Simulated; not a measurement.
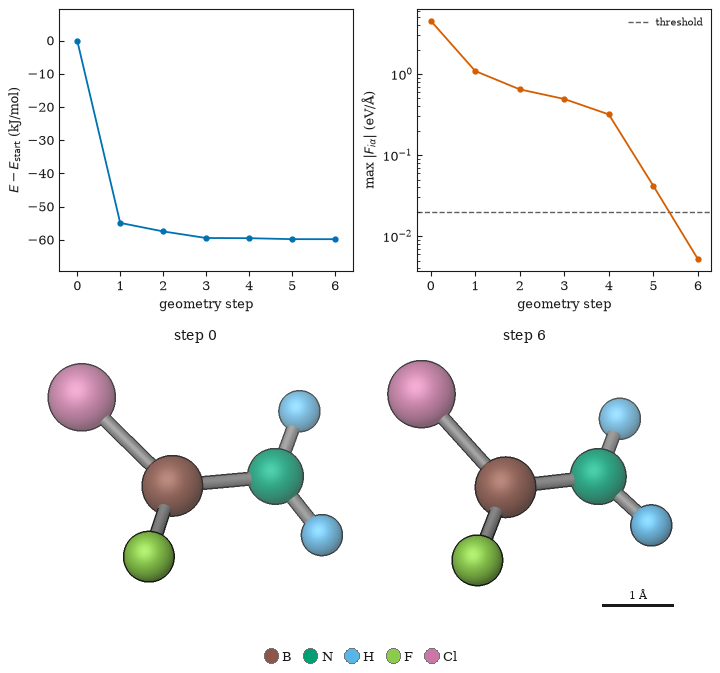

First and last geometry of a relaxation of BNH2ClF, with the history of the run. A ball-and-stick model, seen at a tilt.

The run prepares the start of a later molecular dynamics calculation, from a guessed geometry.

Computed with RKS CAM-B3LYP/STO-3G. Settings: no spin polarisation; force threshold 0.02 eV/Å; at most 40 steps.

Q: Did the run converge, and what did it change?

A: It converged. Over 6 geometry steps the energy falls by 59.8 kJ/mol. The largest force component goes from 4.6 to 0.0052 eV/Å. The largest moves after the best rigid fit, 0.21 Å, are those of H atoms. Largest moves by element: H 0.21 Å, Cl 0.18 Å, F 0.12 Å, N 0.09 Å, B 0.07 Å. Near-neighbour distances that change, for instance: B–N 1.550 → 1.398 Å, B–Cl 1.860 → 1.819 Å, H–N 1.060 → 1.034 Å, B–F 1.320 → 1.312 Å. Bond angles that change, for instance: H–N–H 120.0° → 113.8°, N–B–F 120.0° → 123.2°, B–N–H 120.0° → 122.8°.

Limits of the set-up: STO-3G is a minimal basis, so the numbers are rough.

Time and hardware: the CAM-B3LYP/STO-3G relaxation behind this (6 atoms in its input) needed 10 s on one thread of Arm Neoverse V2, with a peak memory of 0.13 GiB. The host was shared with other jobs. The program was a development build.
